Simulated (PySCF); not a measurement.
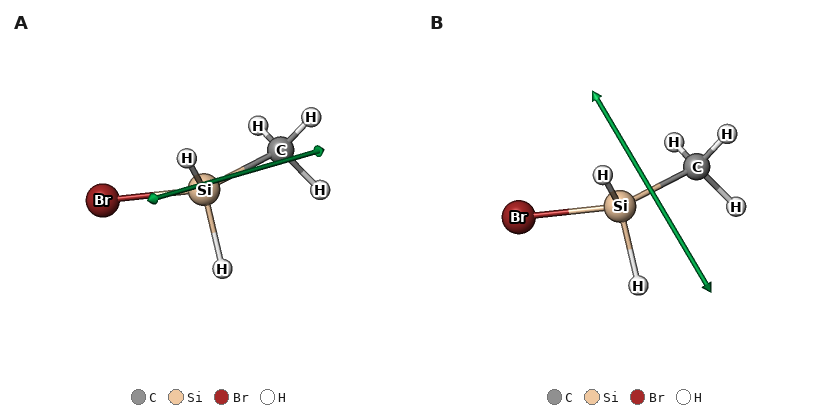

The double arrows show the directions of two transition dipoles from the ground state (lengths mean nothing). Geometry: a frame of a GFN2-xTB molecular-dynamics simulation, not a minimum. Properties computed with TDDFT PBE0/def2-SVPD, vertical, gas phase, core orbitals frozen in the response (PySCF 2.14.0).

**One belongs to singlet state 2 and one to singlet state 3. Which is which?**

A: state 2, 5.95 eV (208 nm), oscillator strength 0.024, mainly HOMO−1 → LUMO (weight 0.96).
B: state 3, 6.88 eV (180 nm), oscillator strength 0.036, mainly HOMO → LUMO+1 (weight 0.94).

The TDDFT PBE0/def2-SVPD run behind this (8 atoms in its input) took 9.1 s of wall time on one thread (processor not recorded).
